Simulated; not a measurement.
# CH$_{7}$Si$_{2}$Zn (charge +1): what the fields show

The calculation's input:

```
crystal:
  periodic: [false, false, false]
  atoms:
    - {symbol: C, position_ang: [-0.700905, 1.513661, -1.915681]}
    - {symbol: Si, position_ang: [-1.369184, 0.860502, -0.226876]}
    - {symbol: Si, position_ang: [0.896153, 0.706721, -2.332312]}
    - {symbol: Zn, position_ang: [1.722420, 1.596558, -4.518456]}
    - {symbol: H, position_ang: [-0.360730, 1.183474, 0.817522]}
    - {symbol: H, position_ang: [-1.541853, -0.612262, -0.343334]}
    - {symbol: H, position_ang: [-2.660557, 1.551109, 0.017619]}
    - {symbol: H, position_ang: [-1.464078, 1.303098, -2.676971]}
    - {symbol: H, position_ang: [-0.587558, 2.602471, -1.826428]}
    - {symbol: H, position_ang: [0.848091, -0.731983, -2.695853]}
    - {symbol: H, position_ang: [2.070967, 1.069585, -1.500094]}
basis:
  gaussian:
    orbitals: def2-TZVPD
output: {forces: true, orbitals: {seedname: orbitals}}
total_charge: 1
hamiltonian:
  xc: pbe0
```

Run with:

```sh
dft run input.yaml --threads 2 --pin off --max-ram 4350MiB --events-out events.jsonl --progress --plain --runs-dir runs
```

Geometry: PBE0-D3(BJ)/pcseg-1.

All numbers below come from isolated molecule in a Gaussian basis; Kohn-Sham density functional theory, functional PBE0.

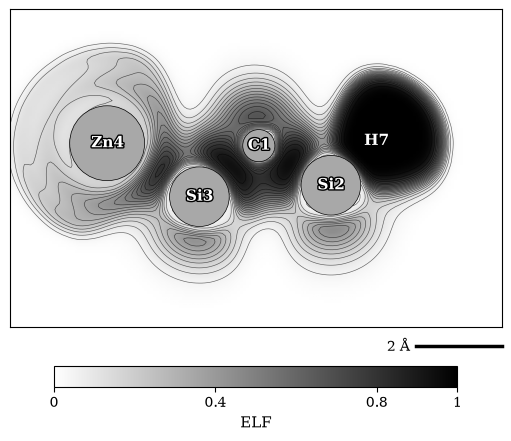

Figure 1. ELF on the plane of atoms C1, Si3 and Zn4. Grey discs cover the atomic cores.

Question: What do the fields say about this system?

Answer: The plane passes through C, Si, Zn and H nuclei.
C–Si (1.84 Å): the ELF peaks at about 0.95 between the atoms, as expected for a shared electron pair.
Zn–Si (2.50 Å): the ELF peaks at about 0.80 between the atoms; localised, covalent bonding.
C–Si (1.93 Å): the ELF peaks at about 0.95 between the atoms; localised, covalent bonding.
Si–H (1.48 Å): the ELF climbs to about 1 towards the hydrogen, as it does in any bond to H.

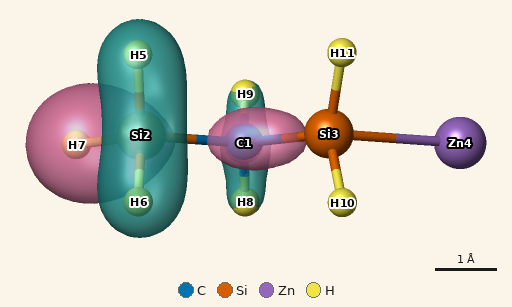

Figure 2. The HOMO−1 at ±0.15 Å⁻³ᐟ² (teal and pink are the two phases), seen from one side.

Question: What is the character of this orbital?

Answer: Its weight (Hirshfeld) is mainly on Si2 (about 35 %), H7 (about 25 %), H5 (about 10 %), H6 (about 10 %) and C1 (about 10 %). Its energy is −13.16 eV.

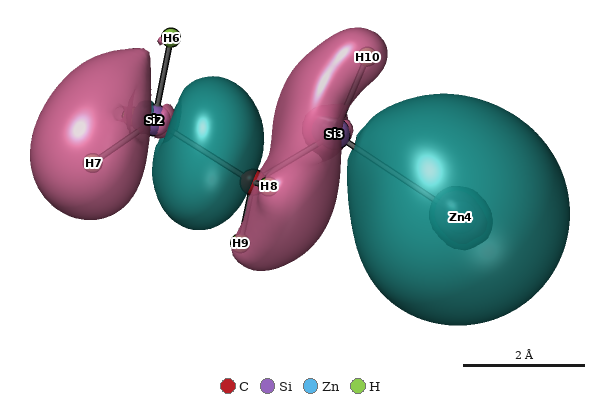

Figure 3. One frontier orbital at ±0.06 Å⁻³ᐟ² (teal and pink are the two phases), seen at a tilt.

Question: Which orbital is it: HOMO or LUMO?

Answer: The HOMO, at −12.61 eV. It lies mainly on Zn4 (about 40 %), C1 (about 20 %), Si2 (about 15 %), Si3 (about 15 %) and H7 (about 5 %).

Timing: the run behind this (11 atoms in its input) took 9 s of wall time on 2 threads of Intel Xeon 6975P-C (Granite Rapids). The host was shared, so the time is rough. The program was a development build.
